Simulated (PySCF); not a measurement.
The calculation's input:

```
{"job": {"kind": "nmr", "xc": "PBE0", "basis": "pcSseg-1"}, "charge": 0, "multiplicity": 1}
F     -1.468044     0.723303     1.638983
C     -2.160015     0.697425     0.501637
F     -3.060171     1.678288     0.484302
C     -1.958087    -0.161666    -0.498130
F     -2.780686    -0.093428    -1.557587
S     -0.757841    -1.434833    -0.607533
C      0.607055    -0.759772     0.353194
C      1.983385    -0.918412    -0.304726
Si     1.450606     0.877822    -0.128079
H      0.540308    -1.080235     1.385017
H      1.973484    -1.372892    -1.286145
H      2.749658    -1.354441     0.321331
H      0.928589     1.539434    -1.307611
H      1.951081     1.658934     0.983181
```

Launched as:

```sh
OMP_NUM_THREADS=1 python probes_run.py task.json out
```

Geometry: GFN2-xTB.

Theory: PBE0/pcSseg-1, SCF density, gas phase, non-relativistic in PySCF 2.14.0.

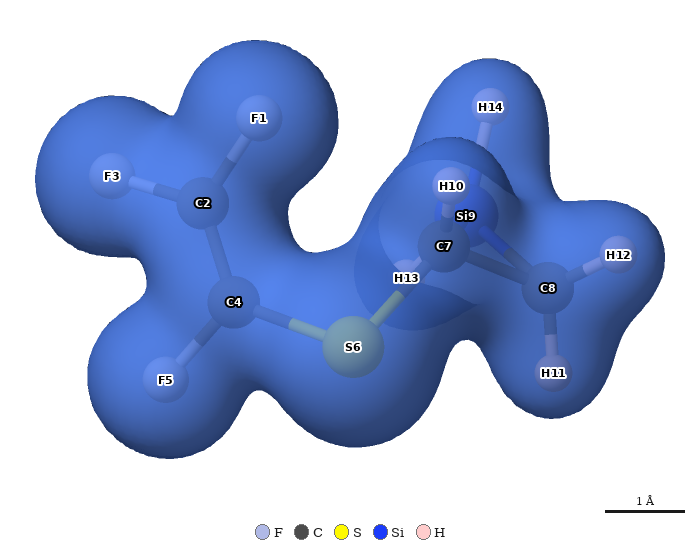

C$_{4}$H$_{5}$F$_{3}$SSi (SMILES FC(F)=C(F)S[C@H]1C[SiH2]1). Isosurface of the total electron density at 0.2 e/Å³ (blue), seen at a tilt.

Q: How is the density connected at this value?

A: At this value the surface is in one piece. It bridges the sampled C–F (1.33 Å), C–C (1.33 Å), C–S (1.75 Å) and C–Si (1.88 Å) contacts, where the density stays above the isovalue. On the grid the lowest density along these lines, outside the cores, is 1.9 e/Å³ (C–F, 1.33 Å), 2.3 e/Å³ (C–C, 1.33 Å), 1.4 e/Å³ (C–S, 1.75 Å) and 0.72 e/Å³ (C–Si, 1.88 Å).

The PBE0/pcSseg-1 NMR shielding run behind this (14 atoms in its input) took 65 s of wall time on one thread of Arm Neoverse N1, with a peak memory of 0.84 GiB. The host was shared with other jobs, which can slow a run.
